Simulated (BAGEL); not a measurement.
**SiH3O3 (SMILES [O][SiH](O)O): UHF/def2-SVPD (density fitting with qzvpp-jkfit)**

Aim: the energy change on altering one bond length of SiH3O3 at UHF/def2-SVPD (density fitting with qzvpp-jkfit), from 2 runs. 

The calculation is run with BAGEL 1.2.2.

6 further runs of the same task are left out: 5 that didn't finish, 1 set aside as unsound or not needed.

## Step 1: The molecule

SiH3O3 has 7 atoms, charge 0, and is taken as a doublet. SMILES: `[O][SiH](O)O`. Geometry: relaxed at PBE0-D4/def2-TZVP. This is one conformer, not always the lowest.

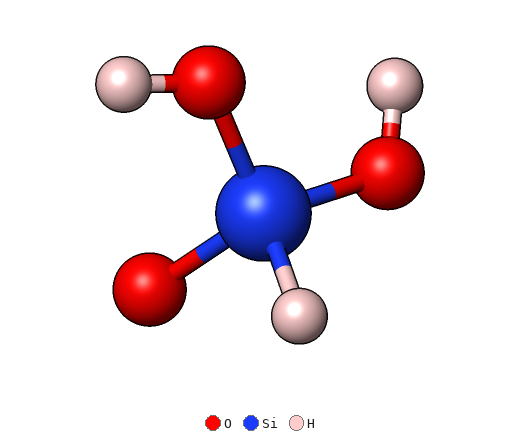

The structure, seen from a chosen angle (oxygen red, silicon blue, hydrogen pink).

## Step 2: The energy at UHF/def2-SVPD (density fitting with qzvpp-jkfit)

calc.json reads:

```json
{ "bagel": [

{
  "title": "molecule",
  "basis": "def2-svpd.json",
  "df_basis": "qzvpp-jkfit",
  "angstrom": true,
  "geometry": [
    { "atom": "O", "xyz": [   -1.574100,   -0.944300,    0.000300 ] },
    { "atom": "Si", "xyz": [   -0.294400,    0.091400,    0.191600 ] },
    { "atom": "O", "xyz": [    0.802600,   -0.313200,    1.317400 ] },
    { "atom": "O", "xyz": [    0.528900,    0.254900,   -1.211400 ] },
    { "atom": "H", "xyz": [   -1.048200,    1.278500,    0.661900 ] },
    { "atom": "H", "xyz": [    1.628500,   -0.696500,    1.017400 ] },
    { "atom": "H", "xyz": [    0.018000,    0.261100,   -2.022700 ] }
  ]
},
{ "title": "uhf", "nopen": 1 },
{ "title": "print", "file": "orbitals.molden", "orbitals": true }

]}
```

The basis set def2-SVPD is read from a file made from the Basis Set Exchange's data (not shown).

The run is started by

```console
$ BAGEL_NUM_THREADS=1 BAGEL calc.json > calc.out
```

Log:

```text
* using 1 threads per process

  ===============================================================
  ===============================================================

  *** Geometry ***

  { "atom" : "O", "xyz" : [     -2.974618,     -1.784468,      0.000567 ] },
  { "atom" : "Si", "xyz" : [     -0.556335,      0.172721,      0.362072 ] },
  { "atom" : "O", "xyz" : [      1.516694,     -0.591862,      2.489525 ] },
  { "atom" : "O", "xyz" : [      0.999476,      0.481691,     -2.289214 ] },
  { "atom" : "H", "xyz" : [     -1.980811,      2.416015,      1.250810 ] },
  { "atom" : "H", "xyz" : [      3.077419,     -1.316194,      1.922607 ] },
  { "atom" : "H", "xyz" : [      0.034015,      0.493407,     -3.822349 ] },

  Number of auxiliary basis functions:      413

  Since a DF basis is specified, we compute 2- and 3-index integrals:
    o Being stored without compression. Storage requirement is 0.045 GB

  Number of basis functions:      117
  Number of electrons      :       41

    * METHOD: MOLECULE                             0.16

  *** Open-shell HF ***

  === Nuclear Repulsion ===
   177.6984390754

      * DIIS with orbital gradients will be used.

  === UHF iteration (def2-svpd.json) ===
      0       -514.43553947          0.05390926           0.12
      1       -514.66375460          0.04989843           0.12
      2       -514.83599122          0.03436122           0.12
      3       -515.06928481          0.00532946           0.12
      4       -515.08756646          0.00300782           0.12
      5       -515.09532115          0.00140755           0.12
      6       -515.09879164          0.00085118           0.12
      7       -515.10054173          0.00069689           0.12
      8       -515.10248877          0.00049448           0.12
      9       -515.10346199          0.00029422           0.12
[... 37 lines of this table left out ...]
     47       -515.10399504          0.00000002           0.12
     48       -515.10399504          0.00000001           0.12
     49       -515.10399504          0.00000001           0.12
     50       -515.10399504          0.00000001           0.12
    * SCF iteration converged.

    * S^2 (UHF) is 0.7571

    * Permanent dipole moment:
           (   -0.380892,    -0.116024,     0.652825) a.u.

    * METHOD: UHF                                  6.21

    * METHOD: PRINT                                0.02

  ===============================================================
```

Wall time 6.6 s (1 thread of Arm Neoverse V2, shared host); peak memory 0.14 GiB.

## Step 3: The distorted shape at the same level

input.json reads:

```json
{ "bagel": [

{
  "title": "molecule",
  "basis": "def2-svpd.json",
  "df_basis": "qzvpp-jkfit",
  "angstrom": true,
  "geometry": [
    { "atom": "O", "xyz": [      -0.669535,      -2.368827,      -0.564063 ] },
    { "atom": "Si", "xyz": [       0.610165,      -1.333127,      -0.372763 ] },
    { "atom": "O", "xyz": [       1.707165,      -1.737727,       0.753037 ] },
    { "atom": "O", "xyz": [       1.433465,      -1.169627,      -1.775763 ] },
    { "atom": "H", "xyz": [      -1.048200,       1.278500,       0.661900 ] },
    { "atom": "H", "xyz": [       2.533065,      -2.121027,       0.453037 ] },
    { "atom": "H", "xyz": [       0.922565,      -1.163427,      -2.587063 ] }
  ]
},

{
  "title": "uhf",
  "nopen": 1
},

{
  "title": "print",
  "file": "orbitals.molden",
  "orbitals": true
}

]}
```

The basis set def2-SVPD is read from a file made from the Basis Set Exchange's data (not shown).

The run is started by

```console
$ BAGEL_NUM_THREADS=1 BAGEL input.json > input.out
```

Log:

```text
* using 1 threads per process

  ===============================================================
  ===============================================================

  *** Geometry ***

  { "atom" : "O", "xyz" : [     -1.265238,     -4.476434,     -1.065925 ] },
  { "atom" : "Si", "xyz" : [      1.153045,     -2.519245,     -0.704420 ] },
  { "atom" : "O", "xyz" : [      3.226074,     -3.283828,      1.423034 ] },
  { "atom" : "O", "xyz" : [      2.708856,     -2.210275,     -3.355706 ] },
  { "atom" : "H", "xyz" : [     -1.980811,      2.416015,      1.250810 ] },
  { "atom" : "H", "xyz" : [      4.786799,     -4.008160,      0.856116 ] },
  { "atom" : "H", "xyz" : [      1.743395,     -2.198558,     -4.888841 ] },

  Number of auxiliary basis functions:      413

  Since a DF basis is specified, we compute 2- and 3-index integrals:
    o Being stored without compression. Storage requirement is 0.045 GB

  Number of basis functions:      117
  Number of electrons      :       41

    * METHOD: MOLECULE                             0.16

  *** Open-shell HF ***

  === Nuclear Repulsion ===
   172.9423807684

      * DIIS with orbital gradients will be used.

  === UHF iteration (def2-svpd.json) ===
      0       -514.33179511          0.05520423           0.12
      1       -514.31200509          0.06482820           0.12
      2       -514.44253468          0.05283681           0.12
      3       -514.95276869          0.00455688           0.12
      4       -514.95830469          0.00244847           0.12
      5       -514.95969678          0.00058081           0.12
      6       -514.95991878          0.00018951           0.12
      7       -514.95995011          0.00009600           0.12
      8       -514.95996088          0.00004895           0.12
      9       -514.95996345          0.00003154           0.12
[... 37 lines of this table left out ...]
     47       -514.95996540          0.00000001           0.12
     48       -514.95996540          0.00000001           0.12
     49       -514.95996540          0.00000001           0.12
     50       -514.95996540          0.00000001           0.12
    * SCF iteration converged.

    * S^2 (UHF) is 0.7512

    * Permanent dipole moment:
           (   -1.204081,    -1.410345,     0.323964) a.u.

    * METHOD: UHF                                  6.32

    * METHOD: PRINT                                0.02

  ===============================================================
```

Wall time 6.9 s (1 thread of Arm Neoverse V2, shared host); peak memory 0.14 GiB.

## Step 4: Outcome

At UHF/def2-SVPD (density fitting with qzvpp-jkfit):

| quantity | value |
| --- | --- |
| first shape: total energy | -515.10400 Eh |
| first shape: dipole moment | 1.94 D |
| first shape: ⟨S²⟩ | 0.757 |
| distorted shape: total energy | -514.95997 Eh |
| distorted shape: dipole moment | 4.78 D |
| distorted shape: ⟨S²⟩ | 0.751 |
| energy change with the Si2–H5 bond stretched from 1.483 to 3.262 Å | 3.919 eV |

**Reading.** With the Si2–H5 bond stretched from 1.483 to 3.262 Å the energy rises by 3.92 eV (378 kJ/mol). The first shape isn't relaxed at this level, so the change isn't measured from a minimum.
